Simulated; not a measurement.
Input file:

```
crystal:
  periodic: [false, false, false]
  atoms:
    - {symbol: C, position_ang: [-1.610887, 0.741472, -2.277949]}
    - {symbol: F, position_ang: [0.092385, 1.643309, 0.002942]}
    - {symbol: Si, position_ang: [-0.488221, 1.747064, -1.512027]}
    - {symbol: Zn, position_ang: [-2.134616, 1.101182, -4.121053]}
    - {symbol: H, position_ang: [-2.079080, -0.126018, -1.793388]}
    - {symbol: H, position_ang: [0.163610, 2.922722, -2.129243]}
basis:
  gaussian: {orbitals: def2-TZVPD}
magnetization: {spin_polarized: true, initial_magnetization: 1}
hamiltonian: {xc: pbe0}
output: {forces: true, orbitals: {seedname: orbitals}}
```

Run with:

```sh
dft run input.yaml --threads 2 --pin off --max-ram 4350MiB --events-out events.jsonl --progress --plain --runs-dir runs
```

Geometry: r2SCAN-D4/def2-SVP.

Computed with isolated molecule in a Gaussian basis; Kohn-Sham density functional theory, functional PBE0.

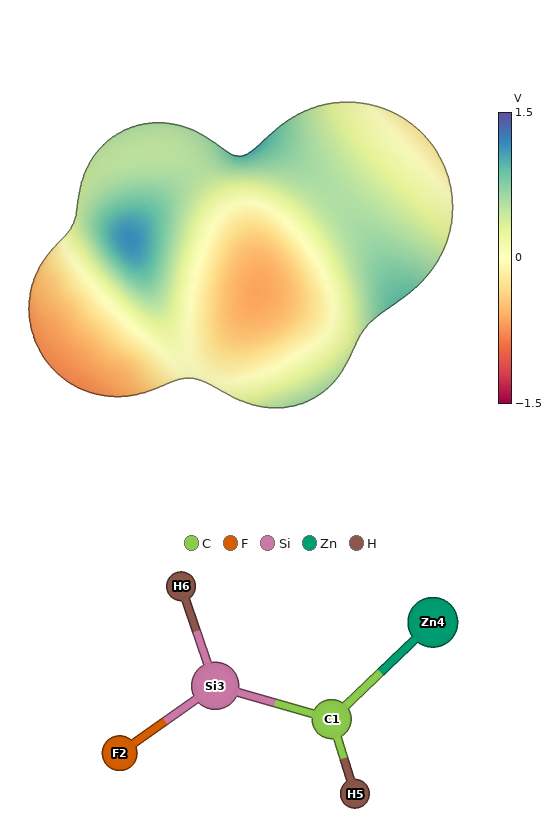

CH2FSiZn (doublet). The molecular electrostatic potential painted on the density surface at 0.001 e/bohr³, seen across its widest extent; the colour scale runs from red (negative) to blue (positive). The bare structure is drawn below in the same view.

Describe the electrostatic potential map.

Answer. The most negative region (about −0.8 V) lies over F2, the most positive (about +1.1 V) over Si3.

Run time: the run behind this (6 atoms in its input) needed 11 s of wall time on 2 threads of Intel Xeon at 2.7 GHz. The host was shared, so the time is rough. The program was a development build.
